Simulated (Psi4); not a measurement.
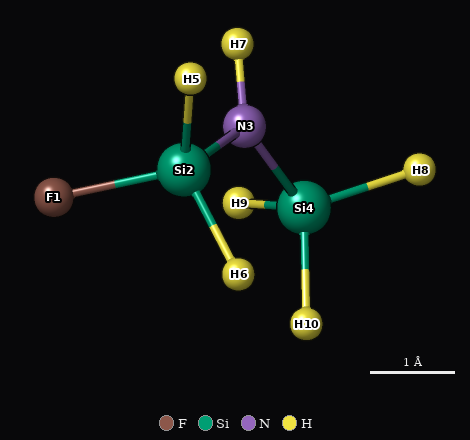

Figure 1. The structure (ball-and-stick view, seen at a tilt; atoms are numbered from 1 in the order of the input).

## Energy and gradient calculation of Si2NH6F

The run: energy and gradient calculation of Si2NH6F, multiplicity 3, SMILES F[SiH2]N[SiH3]. Method and program: HF/3-21G, UHF (Psi4 1.11).

The geometry is that of the parent species in another charge or spin state. The geometry comes from this level: PBE0-D4/def2-TZVP.

Input (run.py)
```python
import psi4

psi4.set_memory('1600 MB')
psi4.set_num_threads(1)
psi4.core.set_output_file('fh6nsi2.out', False)

m = psi4.geometry("""
0 3
F
Si 1 1.601527
N 2 1.705971 1 112.57651
Si 3 1.733257 2 128.17848 1 -87.55933
H 2 1.480374 1 106.00478 3 119.41373
H 2 1.478229 5 113.69553 1 -116.6146
H 3 1.010993 2 115.55707 6 -156.73584
H 4 1.487038 3 110.92612 7 60.1039
H 4 1.487293 8 107.6645 3 122.85759
H 4 1.483496 8 109.88852 9 119.3409
symmetry c1
no_reorient
no_com
""")

options = {'basis': '3-21G', 'reference': 'uhf', 'puream': True, 'e_convergence': 1e-09, 'd_convergence': 1e-08, 'scf_type': 'pk', 'maxiter': 100}
psi4.set_options(options)

result, w = psi4.gradient("hf", molecule=m, return_wfn=True)
psi4.oeprop(w, "LOWDIN_CHARGES", "QUADRUPOLE", "DIPOLE", title="HF")
print('gradient / Eh bohr^-1')
print(result.np.round(6))
print(f'energy = {w.energy():.10f} Eh')
```

Run as:
```bash
python run.py
```

What the program printed
```
gradient() will perform analytic gradient computation.

   => Loading Basis Set <=

    Name: 3-21G
    Role: ORBITAL
    Keyword: BASIS

         ---------------------------------------------------------
                                   SCF
                              UHF Reference
                        1 Threads,   1525 MiB Core
         ---------------------------------------------------------

  ==> Geometry <==

    Molecular point group: c1
    Full point group: C1

    Geometry (in Angstrom), charge = 0, multiplicity = 3:

       Center              X                  Y                   Z               Mass
    ------------   -----------------  -----------------  -----------------  -----------------
         F            0.447433342351     1.091802485047    -1.728383715716    18.998403162730
         SI           0.447433342351     1.091802485047    -0.126856715716    27.976926534650
         N            0.447433342351    -0.483436019992     0.528094202356    14.003074004430
         SI          -0.913825126615    -1.494960555489     0.885827794300    27.976926534650
         H            1.686996868680     1.790652040894     0.281308376330     1.007825032230
         H           -0.789971834353     1.783427989052     0.292241801721     1.007825032230
         H            1.356645692403    -0.913878508648     0.628886129226     1.007825032230
         H           -0.863261708540    -1.975743315623     2.292089964649     1.007825032230
         H           -0.967324804347    -2.689940455222     0.001971871899     1.007825032230
         H           -2.127499654795    -0.667392124399     0.678740823373     1.007825032230

  Running in c1 symmetry.

  Rotational constants: A =      0.38417  B =      0.06828  C =      0.06389 [cm^-1]
  Rotational constants: A =  11517.10992  B =   2047.00156  C =   1915.33949 [MHz]
  Nuclear repulsion =  227.547178597537794

  Charge       = 0
  Multiplicity = 3
  Electrons    = 50
  Nalpha       = 26
  Nbeta        = 24

  ==> Algorithm <==

  SCF Algorithm Type is PK.
  DIIS enabled.
  MOM disabled.
  Fractional occupation disabled.
  Guess Type is SAD.
  Energy threshold   = 1.00e-09
  Density threshold  = 1.00e-08
  Integral threshold = 1.00e-12

  ==> Primary Basis <==

  Basis Set: 3-21G
    Blend: 3-21G
    Number of shells: 36
    Number of basis functions: 56
    Number of Cartesian functions: 56
    Spherical Harmonics?: true
    Max angular momentum: 1

  ==> Integral Setup <==

  Using in-core PK algorithm.
   Calculation information:
      Number of atoms:                  10
      Number of AO shells:              36
      Number of primitives:             66
      Number of atomic orbitals:        56
      Number of basis functions:        56

      Integral cutoff                 1.00e-12
      Number of threads:                 1

  Performing in-core PK
  Using 2548812 doubles for integral storage.
  We computed 179844 shell quartets total.
  Whereas there are 222111 unique shell quartets.

  ==> DiskJK: Disk-Based J/K Matrices <==

    J tasked:                  Yes
    K tasked:                  Yes
    wK tasked:                  No
    Memory [MiB]:             1144
    Schwarz Cutoff:          1E-12

  Minimum eigenvalue in the overlap matrix is 2.5047046264E-02.
  Reciprocal condition number of the overlap matrix is 6.1219305460E-03.
    Using symmetric orthogonalization.

  ==> Pre-Iterations <==

  SCF Guess: Superposition of Atomic Densities via on-the-fly atomic UHF (no occupation information).

   -------------------------
    Irrep   Nso     Nmo
   -------------------------
     A         56      56
   -------------------------
    Total      56      56
   -------------------------

  ==> Iterations <==

                        Total Energy        Delta E     RMS |[F,P]|

   @UHF iter SAD:  -730.43409556794791   -7.30434e+02   0.00000e+00
   @UHF iter   1:  -731.04570130346383   -6.11606e-01   7.12723e-03 DIIS/ADIIS
   @UHF iter   2:  -731.12690661671547   -8.12053e-02   4.92782e-03 DIIS/ADIIS
   @UHF iter   3:  -731.15971852430914   -3.28119e-02   1.08255e-03 DIIS/ADIIS
   @UHF iter   4:  -731.17231405863777   -1.25955e-02   6.87809e-04 DIIS/ADIIS
   @UHF iter   5:  -731.17803695006432   -5.72289e-03   3.98940e-04 DIIS/ADIIS
   @UHF iter   6:  -731.18014479746535   -2.10785e-03   2.24567e-04 DIIS/ADIIS
   @UHF iter   7:  -731.18095276705071   -8.07970e-04   1.16840e-04 DIIS/ADIIS
   @UHF iter   8:  -731.18117788817756   -2.25121e-04   5.35168e-05 DIIS
   @UHF iter   9:  -731.18119334052801   -1.54524e-05   2.07928e-05 DIIS
   @UHF iter  10:  -731.18120186200508   -8.52148e-06   1.27576e-05 DIIS
   @UHF iter  11:  -731.18120437610673   -2.51410e-06   5.63218e-06 DIIS
   @UHF iter  12:  -731.18120488660020   -5.10493e-07   1.82162e-06 DIIS
   @UHF iter  13:  -731.18120494299399   -5.63938e-08   9.72814e-07 DIIS
   @UHF iter  14:  -731.18120495153835   -8.54436e-09   3.63265e-07 DIIS
   @UHF iter  15:  -731.18120495299695   -1.45860e-09   9.28535e-08 DIIS
   @UHF iter  16:  -731.18120495311859   -1.21645e-10   4.48881e-08 DIIS
   @UHF iter  17:  -731.18120495314872   -3.01270e-11   2.34145e-08 DIIS
   @UHF iter  18:  -731.18120495315839   -9.66338e-12   9.77733e-09 DIIS
  Energy and wave function converged.

  ==> Post-Iterations <==

   @Spin Contamination Metric:   7.928815707E-03
   @S^2 Expected:                2.000000000E+00
   @S^2 Observed:                2.007928816E+00
   @S   Expected:                1.000000000E+00
   @S   Observed:                1.000000000E+00

    Orbital Energies [Eh]
    ---------------------

    Alpha Occupied:

       1A    -68.402594     2A    -68.306610     3A    -26.155417
       4A    -15.617869     5A     -6.205110     6A     -6.116489
       7A     -4.302428     8A     -4.300865     9A     -4.300580
      10A     -4.214657    11A     -4.211860    12A     -4.211445
      13A     -1.583345    14A     -1.323928    15A     -0.829629
      16A     -0.805407    17A     -0.713091    18A     -0.691483
      19A     -0.662267    20A     -0.643573    21A     -0.630724
      22A     -0.577084    23A     -0.508393    24A     -0.474315
      25A     -0.468977    26A     -0.100042

    Alpha Virtual:

      27A      0.150592    28A      0.172167    29A      0.197758
      30A      0.205999    31A      0.230624    32A      0.249574
      33A      0.272301    34A      0.319239    35A      0.400941
      36A      0.436598    37A      0.477638    38A      0.483373
      39A      0.517241    40A      0.563177    41A      0.610685
      42A      0.622501    43A      1.234872    44A      1.266547
      45A      1.282090    46A      1.320934    47A      1.346606
      48A      1.371080    49A      1.379999    50A      1.528614
      51A      1.569205    52A      2.265511    53A      2.343764
      54A      2.400693    55A      2.463155    56A      3.769462

    Beta Occupied:

       1A    -68.402266     2A    -68.305458     3A    -26.153397
       4A    -15.573871     5A     -6.204596     6A     -6.114874
       7A     -4.301535     8A     -4.300480     9A     -4.300199
      10A     -4.211212    11A     -4.210878    12A     -4.209327
      13A     -1.577439    14A     -1.168527    15A     -0.803221
      16A     -0.771899    17A     -0.690674    18A     -0.658233
      19A     -0.646251    20A     -0.606230    21A     -0.558118
      22A     -0.504441    23A     -0.472555    24A     -0.469837

    Beta Virtual:

      25A     -0.033316    26A      0.160097    27A      0.195844
      28A      0.214168    29A      0.226146    30A      0.240956
      31A      0.258336    32A      0.273616    33A      0.299109
      34A      0.337179    35A      0.412001    36A      0.444945
      37A      0.491095    38A      0.492814    39A      0.532149
      40A      0.586015    41A      0.620923    42A      0.650794
      43A      1.246749    44A      1.271358    45A      1.317454
      46A      1.352590    47A      1.370512    48A      1.384847
      49A      1.457278    50A      1.558960    51A      1.604091
      52A      2.281385    53A      2.345603    54A      2.419579
      55A      2.520049    56A      3.773624

    Final Occupation by Irrep:
              A
    DOCC [    24 ]
    SOCC [     2 ]
    NA   [    26 ]
    NB   [    24 ]

  @UHF Final Energy:  -731.18120495315839

   => Energetics <=

    Nuclear Repulsion Energy =            227.5471785975377941
    One-Electron Energy =               -1465.8830697752327978
    Two-Electron Energy =                 507.1546862245366469
    Total Energy =                       -731.1812049531583853

  UHF NO Occupations:
  HONO-2 :   24  A 1.9981353
  HONO-1 :   25  A 1.0000000
  HONO-0 :   26  A 1.0000000
  LUNO+0 :   27  A 0.0018647
  LUNO+1 :   28  A 0.0006542
  LUNO+2 :   29  A 0.0004855
  LUNO+3 :   30  A 0.0003771

Computation Completed

Properties will be evaluated at   0.000000,   0.000000,   0.000000 [a0]

Properties computed using the SCF density matrix

 Multipole Moments:

 ------------------------------------------------------------------------------------
     Multipole            Electronic (a.u.)      Nuclear  (a.u.)        Total (a.u.)
 ------------------------------------------------------------------------------------

 L = 1.  Multiply by 2.5417464519 to convert [e a0] to [Debye]
 Dipole X            :          2.9426445           -2.0313931            0.9112514
 Dipole Y            :          4.1389746           -3.5430799            0.5958947
 Dipole Z            :         -5.0446837            5.5596499            0.5149662
 Magnitude           :                                                    1.2044334

 ------------------------------------------------------------------------------------

	total time  =          1 seconds =       0.02 minutes

         ------------------------------------------------------------
                                   SCF GRAD
         ------------------------------------------------------------

  ==> Geometry <==

    Molecular point group: c1
    Full point group: C1

    Geometry (in Angstrom), charge = 0, multiplicity = 3:

       Center              X                  Y                   Z               Mass
    ------------   -----------------  -----------------  -----------------  -----------------
         F            0.447433342351     1.091802485047    -1.728383715716    18.998403162730
         SI           0.447433342351     1.091802485047    -0.126856715716    27.976926534650
         N            0.447433342351    -0.483436019992     0.528094202356    14.003074004430
         SI          -0.913825126615    -1.494960555489     0.885827794300    27.976926534650
         H            1.686996868680     1.790652040894     0.281308376330     1.007825032230
         H           -0.789971834353     1.783427989052     0.292241801721     1.007825032230
         H            1.356645692403    -0.913878508648     0.628886129226     1.007825032230
         H           -0.863261708540    -1.975743315623     2.292089964649     1.007825032230
         H           -0.967324804347    -2.689940455222     0.001971871899     1.007825032230
         H           -2.127499654795    -0.667392124399     0.678740823373     1.007825032230

  Nuclear repulsion =  227.547178597537794

  ==> Basis Set <==

  Basis Set: 3-21G
    Blend: 3-21G
    Number of shells: 36
    Number of basis functions: 56
    Number of Cartesian functions: 56
    Spherical Harmonics?: true
    Max angular momentum: 1

  ==> DirectJKGrad: Integral-Direct SCF Gradients <==

    Gradient:                    1
    J tasked:                  Yes
    K tasked:                  Yes
    wK tasked:                  No
    Integrals threads:           1
    Schwarz Cutoff:          1E-12

  -Total Gradient:
     Atom            X                  Y                   Z
    ------   -----------------  -----------------  -----------------
       1       -0.001260505393     0.003800246910     0.028329872411
       2        0.003307419081    -0.106190869365     0.017240662408
       3       -0.049896818536     0.006411592602    -0.002351195213
       4        0.091660541628     0.080093573884    -0.030698815013
       5        0.003753253826     0.002715859664    -0.004071311985
       6       -0.005662804027     0.001699703053    -0.003390111132
       7       -0.033225980929     0.021639569669    -0.008367747254
       8       -0.002314321831    -0.003778783129     0.000200644677
       9       -0.002320381912    -0.003012076809     0.001719402592
      10       -0.004040401912    -0.003378816479     0.001388598510

	total time  =          0 seconds =       0.00 minutes

Properties will be evaluated at   0.000000,   0.000000,   0.000000 [a0]

Properties computed using the HF density matrix

 Multipole Moments:

 ------------------------------------------------------------------------------------
     Multipole            Electronic (a.u.)      Nuclear  (a.u.)        Total (a.u.)
 ------------------------------------------------------------------------------------

 L = 1.  Multiply by 2.5417464519 to convert [e a0] to [Debye]
 Dipole X            :          2.9426445           -2.0313931            0.9112514
 Dipole Y            :          4.1389746           -3.5430799            0.5958947
 Dipole Z            :         -5.0446837            5.5596499            0.5149662
 Magnitude           :                                                    1.2044334

 L = 2.  Multiply by 1.3450342976 to convert [e a0^2] to [Debye ang]
 Quadrupole XX       :       -137.4926978          104.3274493          -33.1652485
 Quadrupole XY       :       -127.1989079          124.7983028           -2.4006051
 Quadrupole XZ       :         72.6927366          -70.5687589            2.1239777
 Quadrupole YY       :       -316.9056169          282.6440693          -34.2615476
 Quadrupole YZ       :        159.1644352         -156.3632949            2.8011403
 Quadrupole ZZ       :       -201.1940807          165.4236958          -35.7703849
 Traceless XX        :         81.0381007          -79.8042889            1.2338118
 Traceless YY        :        -98.3748184           98.5123312            0.1375127
 Traceless ZZ        :         17.3367178          -18.7080423           -1.3713245

 ------------------------------------------------------------------------------------
  Lowdin Charges: (a.u.)
   Center  Symbol    Alpha    Beta     Spin     Total
       1     F     4.70296  4.67558  0.02737 -0.37854
       2    SI     6.61246  6.46278  0.14968  0.92476
       3     N     4.36467  3.12093  1.24374 -0.48560
       4    SI     7.13036  6.60438  0.52597  0.26526
       5     H     0.56952  0.57064 -0.00112 -0.14016
       6     H     0.56405  0.56687 -0.00282 -0.13092
       7     H     0.41915  0.36898  0.05018  0.21187
       8     H     0.54840  0.53502  0.01339 -0.08342
       9     H     0.55029  0.52455  0.02574 -0.07484
      10     H     0.53815  0.57026 -0.03211 -0.10841

  Total alpha = 26.00000, Total beta = 24.00000, Total charge = -0.00000
```

Standard output
```
gradient / Eh bohr^-1
[[-0.001261  0.0038    0.02833 ]
 [ 0.003307 -0.106191  0.017241]
 [-0.049897  0.006412 -0.002351]
 [ 0.091661  0.080094 -0.030699]
 [ 0.003753  0.002716 -0.004071]
 [-0.005663  0.0017   -0.00339 ]
 [-0.033226  0.02164  -0.008368]
 [-0.002314 -0.003779  0.000201]
 [-0.00232  -0.003012  0.001719]
 [-0.00404  -0.003379  0.001389]]
energy = -731.1812049532 Eh
```

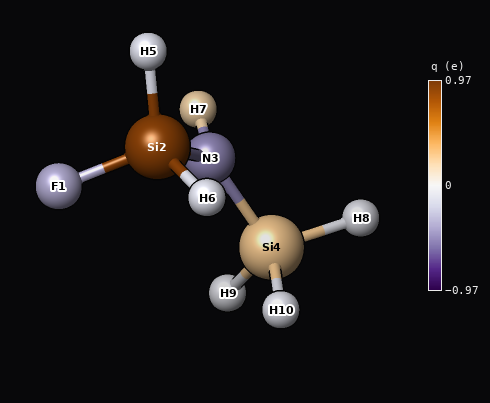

Figure 2. Löwdin charges, as the colour of each atom (ball-and-stick view, seen at a tilt; atoms are numbered from 1 in the order of the input). By element: F −0.38, Si +0.27 to +0.92, N −0.49 and H −0.14 to +0.21 e.

Key numbers

| quantity | value |
| --- | --- |
| outcome | converged |
| total energy | −731.181205 hartree |
| basis functions | 56 |
| largest force | 6.455 eV/Å |
| ⟨S²⟩ | 2.008 |
| dipole moment | 3.06 D |
| hardware | 1 thread of Intel Xeon (Granite Rapids), 12 GiB of memory available, shared host |
| wall time | 2.4 s |
| peak memory | 0.2 GiB |
